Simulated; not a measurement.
# doublet [P2]−: levels of theory compared

We compute a comparison of 6 runs (U-r2SCAN/STO-3G, U-r2SCAN0/STO-3G, U-wB97X/STO-3G, UB3LYP/STO-3G, UHSE06/STO-3G, UCCSD/STO-3G) of doublet [P2]−. 

Program for the calculation: unnamed code.

## Step 1: The structure to begin with

[P2]−: 2 atoms, total charge -1, spin state doublet. SMILES of the parent species: `P#P`. The bond length is the one measured for the parent species. That shape belongs to the parent species and isn't relaxed for this state.

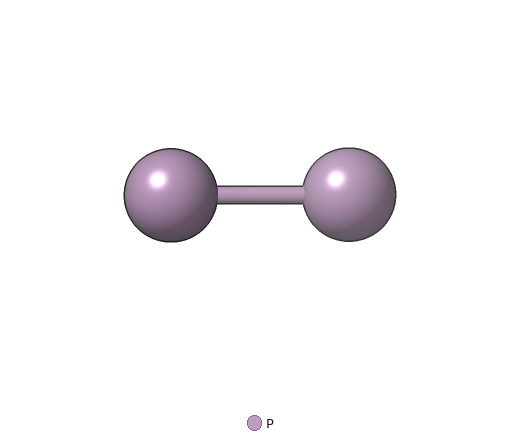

The structure, seen from a chosen angle (phosphorus pink).

## Step 2: The energy at U-r2SCAN/STO-3G (run 1)

Input file molecule.yaml:

```yaml
basis:
  gaussian:
    orbitals: STO-3G
crystal:
  periodic: [false, false, false]
  atoms:
    - {symbol: P, position_ang: [0.000000, 0.000000, 0.000000]}
    - {symbol: P, position_ang: [0.000000, 0.000000, 1.893400]}
total_charge: -1
magnetization:
  spin_polarized: true
  initial_magnetization: 1
hamiltonian:
  xc: {name: r2SCAN}
accuracy: high
```

On the command line:

```
dft run molecule.yaml --threads 1 --pin off --max-ram 2610MiB --events-out events.jsonl --progress --plain --runs-dir runs
```

Output:

```text
Warning: RAYON_NUM_THREADS=1 ignored (pool sized by the plan → 1); use --threads N
Functional definition: r2SCAN
  name "r2SCAN"
  parameter k0 = 0.174
  parameter k1 = 0.065
  parameter a1 = 4.9479
  exchange = r2scan_x(k0 = k0, k1 = k1, a1 = a1)
  correlation = r2scan_c
299 factors; integrals over basis functions are off by at most 6.0e-9 eV
mean field evaluation 1: about -18358.8297 eV, gradient 2.9e0 eV
mean field evaluation 2: about -18358.9055 eV, gradient 4.9e-1 eV
mean field evaluation 4: about -18358.8928 eV, gradient 5.1e-2 eV
mean field evaluation 8: about -18358.8929 eV, gradient 1.3e-3 eV
mean field evaluation 16: about -18358.9028 eV, gradient 2.8e-1 eV
mean field -18358.89285421 eV, -674.6768682879 hartree, gradient 1.8e-9 eV, S^2 0.750162; 1 other end points of the search recorded, 0 dependent functions left out
reference -18358.89285470 eV, -674.6768683059 hartree; 16, 15 occupied and 2, 3 virtual orbitals, 299 factors
Total energy: -18358.89285470 eV, -674.6768683059 hartree
```

Wall time 3.6 s (1 thread of Arm Neoverse V2, shared host); peak memory 0.18 GiB.

## Step 3: The energy at U-r2SCAN0/STO-3G (run 2)

Input file in.yaml:

```yaml
crystal:
  periodic: [false, false, false]
  atoms:
    - {symbol: P, position_ang: [0.000000, 0.000000, 0.000000]}
    - {symbol: P, position_ang: [0.000000, 0.000000, 1.893400]}
basis:
  gaussian:
    orbitals: STO-3G
hamiltonian:
  xc: {name: r2SCAN0}
accuracy: high
total_charge: -1
magnetization:
  spin_polarized: true
  initial_magnetization: 1
```

On the command line:

```
dft run in.yaml --threads 1 --pin off --max-ram 2610MiB --events-out events.jsonl --progress --plain --runs-dir runs
```

Output:

```text
Warning: RAYON_NUM_THREADS=1 ignored (pool sized by the plan → 1); use --threads N
Functional definition: r2SCAN0
  name "r2SCAN0"
  parameter a = 0.25
  parameter k0 = 0.174
  parameter k1 = 0.065
  parameter a1 = 4.9479
  exchange = (1 - a)*r2scan_x(k0 = k0, k1 = k1, a1 = a1) + a*exact_x
  correlation = r2scan_c
299 factors; integrals over basis functions are off by at most 6.0e-9 eV
mean field evaluation 1: about -18359.0203 eV, gradient 2.2e0 eV
mean field evaluation 2: about -18359.0690 eV, gradient 1.4e-1 eV
mean field evaluation 4: about -18359.0618 eV, gradient 1.2e-1 eV
mean field evaluation 8: about -18359.0619 eV, gradient 9.1e-5 eV
mean field evaluation 16: about -18359.0231 eV, gradient 4.7e-1 eV
mean field -18359.06189846 eV, -674.6830805495 hartree, gradient 8.3e-9 eV, S^2 0.750281; 1 other end points of the search recorded, 0 dependent functions left out
reference -18359.06189884 eV, -674.6830805634 hartree; 16, 15 occupied and 2, 3 virtual orbitals, 299 factors
Total energy: -18359.06189884 eV, -674.6830805634 hartree
```

Run time: 3.3 s. Hardware: 1 thread of Arm Neoverse V2, shared host; peak memory 0.18 GiB.

Run 3 isn't shown in full; the table further down has it.

## Step 4: A single-point energy at UB3LYP/STO-3G (run 4)

Input file job.yaml:

```yaml
crystal:
  periodic: [false, false, false]
  atoms:
    - symbol: P
      position_ang: [0.000000, 0.000000, 0.000000]
    - symbol: P
      position_ang: [0.000000, 0.000000, 1.893400]
basis:
  gaussian: {orbitals: STO-3G}
hamiltonian: {xc: {name: B3LYP}}
total_charge: -1
magnetization: {spin_polarized: true, initial_magnetization: 1}
accuracy: high
```

On the command line:

```
dft run job.yaml --threads 1 --pin off --max-ram 2610MiB --events-out events.jsonl --progress --plain --runs-dir runs
```

Output:

```text
Warning: RAYON_NUM_THREADS=1 ignored (pool sized by the plan → 1); use --threads N
Functional definition: B3LYP
  name "B3LYP"
  parameter a0 = 0.2
  parameter ax = 0.72
  parameter ac = 0.81
  exchange = (1 - a0 - ax)*slater_x + ax*b88_x + a0*exact_x
  correlation = (1 - ac)*vwn_rpa_c + ac*lyp_c
299 factors; integrals over basis functions are off by at most 6.0e-9 eV
mean field evaluation 1: about -18359.7329 eV, gradient 2.5e0 eV
mean field evaluation 2: about -18359.7946 eV, gradient 2.2e-1 eV
mean field evaluation 4: about -18359.7888 eV, gradient 4.8e-2 eV
mean field evaluation 8: about -18359.7888 eV, gradient 3.4e-4 eV
mean field evaluation 16: about -18359.7912 eV, gradient 1.4e-4 eV
mean field -18359.78877732 eV, -674.7097928548 hartree, gradient 1.9e-10 eV, S^2 0.750154; 1 other end points of the search recorded, 0 dependent functions left out
reference -18359.78879889 eV, -674.7097936474 hartree; 16, 15 occupied and 2, 3 virtual orbitals, 299 factors
Total energy: -18359.78879889 eV, -674.7097936474 hartree
```

Wall time 1.3 s (1 thread of Arm Neoverse V2, shared host); peak memory 0.11 GiB.

Run 5 isn't shown in full; the table further down has it.

## Step 5: A single-point energy at UCCSD/STO-3G (run 6)

Input file molecule.yaml:

```yaml
crystal:
  periodic: [false, false, false]
  atoms:
    - {symbol: P, position_ang: [0.000000, 0.000000, 0.000000]}
    - {symbol: P, position_ang: [0.000000, 0.000000, 1.893400]}
basis:
  gaussian:
    orbitals: STO-3G
total_charge: -1
magnetization:
  spin_polarized: true
  initial_magnetization: 1
correlation:
  method: ccsd
  frozen_orbitals: {P: 5}
accuracy: high
scf:
  omitted_lower_state_checks: [cluster_reference, increment]
```

On the command line:

```
dft run molecule.yaml --threads 1 --pin off --max-ram 2610MiB --events-out events.jsonl --progress --plain --runs-dir runs
```

Output:

```text
Warning: RAYON_NUM_THREADS=1 ignored (pool sized by the plan → 1); use --threads N
[... 13 lines left out ...]
10 core orbitals not correlated: weight in the atoms' cores, before any rotation towards them, 1.000 or more for the frozen orbitals, at most 0.000 for the correlated occupied ones
[... 30 lines left out ...]
Total energy: -18330.16812265 eV, -673.6212538730 hartree
Checks for a lower state left out: cluster_reference, increment
```

Wall time 0.39 s (1 thread of Arm Neoverse V2, shared host).

## Step 6: Overview of the runs

| run | level | frozen core orbitals | energy (Eh) | ⟨S²⟩ | wall time |
| --- | --- | --- | --- | --- | --- |
| 1 | U-r2SCAN/STO-3G | – | -674.676868 | 0.750 | 3.6 s |
| 2 | U-r2SCAN0/STO-3G | – | -674.683081 | 0.750 | 3.3 s |
| 3 | U-wB97X/STO-3G | – | -674.691510 | 0.750 | 4.5 s |
| 4 | UB3LYP/STO-3G | – | -674.709794 | 0.750 | 1.3 s |
| 5 | UHSE06/STO-3G | – | -674.453422 | 0.750 | 1.8 s |
| 6 | UCCSD/STO-3G | 10 | -673.621254 | 1.256 | 0.39 s |

## Step 7: Summary of results

| quantity | value |
| --- | --- |
| run 6: total energy | -673.62125 Eh |
| run 6: correlation energy (10 core orbitals frozen) | -83.5 mEh |
| run 6: ⟨S²⟩ of the reference determinant | 1.256 |
| run 6: T1 diagnostic | 0.098 |

**Reading.** Totals of different functionals can't be ranked against each other. In run 6 the T1 diagnostic is large, so a single reference may not serve. In runs 1, 2, 3, 4, 5, 6 the basis is minimal, so dipoles, gaps and forces are rough. Spin contamination of the reference: run 6 ⟨S²⟩ = 1.26. All runs together took 15 s, the longest 4.5 s.
